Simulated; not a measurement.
The input:

```
crystal:
  lattice:
    - [3.91853, 0.0, 0.0]
    - [0.0, 3.91853, 0.0]
    - [0.0, 0.0, 3.378245]
  atoms:
    - { symbol: Ca, position: [0.5, 0.5, 0.5] }
    - { symbol: Cr, position: [0.0, 0.0, 0.0], spin: 3, spin_axis: [0.0, 0.0, 1.0] }
    - { symbol: O, position: [0.5, 0.0, 0.0] }
    - { symbol: O, position: [0.0, 0.5, 0.0] }
kpoints:
  mp_grid: { grid: [5, 5, 5], shift: [0, 0, 0] }
  band_path:
    path:
      - [0.0, 0.0, 0.0]
      - [0.0, 0.5, 0.0]
      - [0.5, 0.5, 0.0]
      - [0.0, 0.0, 0.0]
      - [0.0, 0.0, 0.5]
      - [0.0, 0.5, 0.5]
      - [0.5, 0.5, 0.5]
      - [0.0, 0.0, 0.5]
      - [0.0, 0.5, 0.0]
      - [0.0, 0.5, 0.5]
      - [0.5, 0.5, 0.0]
    npoints: 6
magnetization:
  noncollinear: true
  spin_orbit: true
scf:
  occupations: { method: fermi_dirac }
  lower_state_search: "off"
  max_iter: 200
hamiltonian:
  pseudopotentials: { kind: paw_fr }
  xc: r2scan
basis:
  ecutwfc: 500
  fft_grid_basis: typed
output:
  forces: true
  stress: true
  eigenvalues: true
  bader: true
  populations: true
  elf: true
  write_potential: true
  volumetric_format: npy
  dos:
    e_range: [-12, 8]
    de: 0.05
    projected: { site_lists: { Ca: [Ca], Cr: [Cr], O: [O] } }
    method: { smearing: { sigma: 0.1, scheme: gaussian } }
checkpoint:
  read: saved_state
```

Predict the main features of the band structure. The path is Γ–X–M–Γ–Z–R–A–Z–X–R–M.

A metal: bands cross the Fermi level along this path. The last band that the electron count would fill rises to 0.06 eV above the Fermi level between R and A, leaving holes there, and the next band dips to 0.66 eV below it at Γ, holding electrons: an overlap of 0.72 eV. At Γ the nearest levels lie 0.66 eV below and 1.31 eV above the Fermi level.

The run is magnetic, with a net spin moment of 3.9 μB a cell, so time reversal doesn't pair the spinor levels. The structure was built from a prototype or by substitution, so it need not be a known phase.

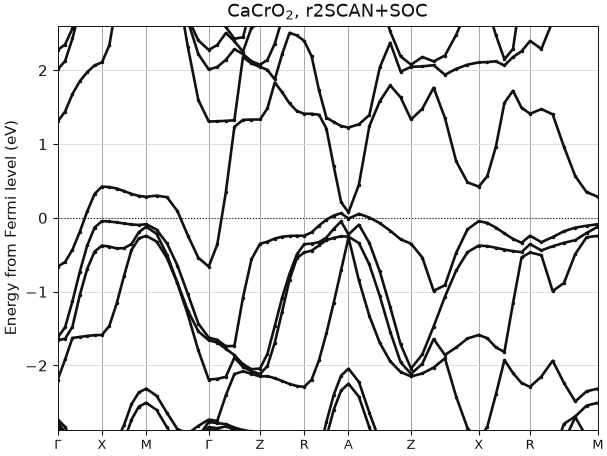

Band structure. Energies are counted from the Fermi level. The path runs straight from each named point to the next. The path has few k points, so lines between them are rough.

The run behind this (4 atoms in its input) took 82 s of wall time on 2 threads (processor not recorded). The program was a development build.
